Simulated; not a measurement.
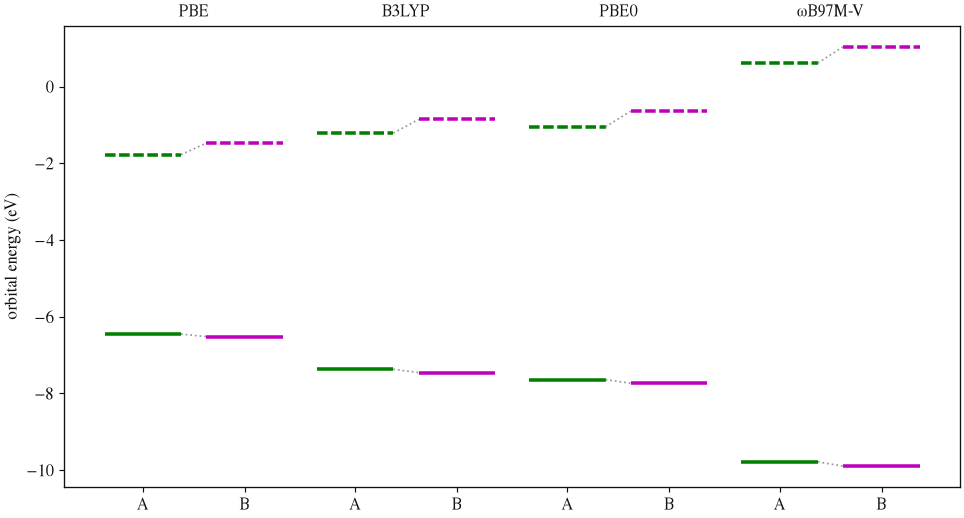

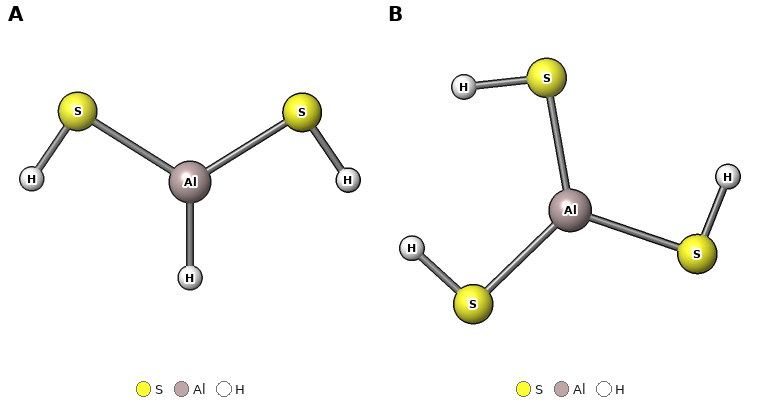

One change: A, AlH₃S₂ (SMILES [SH][AlH][SH]), becomes B, AlH₃S₃ (SMILES [SH][Al]([SH])[SH]). H on Al is replaced by SH. HOMO (solid) and LUMO (dashed) computed in def2-TZVPP at PBE0-D4/def2-TZVP geometries, both minima by their frequencies, gas phase. Empty levels above zero depend strongly on the basis.

Question: What does the change do to HOMO and LUMO?

Answer: PBE: the HOMO falls by 0.07 eV, the LUMO rises by 0.30 eV, and the separation goes from 4.67 to 5.05 eV. B3LYP: the HOMO falls by 0.09 eV, the LUMO rises by 0.36 eV, and the separation goes from 6.15 to 6.60 eV. PBE0: the HOMO falls by 0.10 eV, the LUMO rises by 0.41 eV, and the separation goes from 6.59 to 7.10 eV. ωB97M-V: the HOMO falls by 0.11 eV, the LUMO rises by 0.43 eV, and the separation goes from 10.40 to 10.94 eV.

Question: Do the functionals agree on the effect?

Answer: They agree on the direction for both levels; the HOMO shift lies between −0.11 and −0.07 eV and the LUMO shift between 0.30 and 0.43 eV, while the separations themselves differ by up to 5.9 eV between functionals.
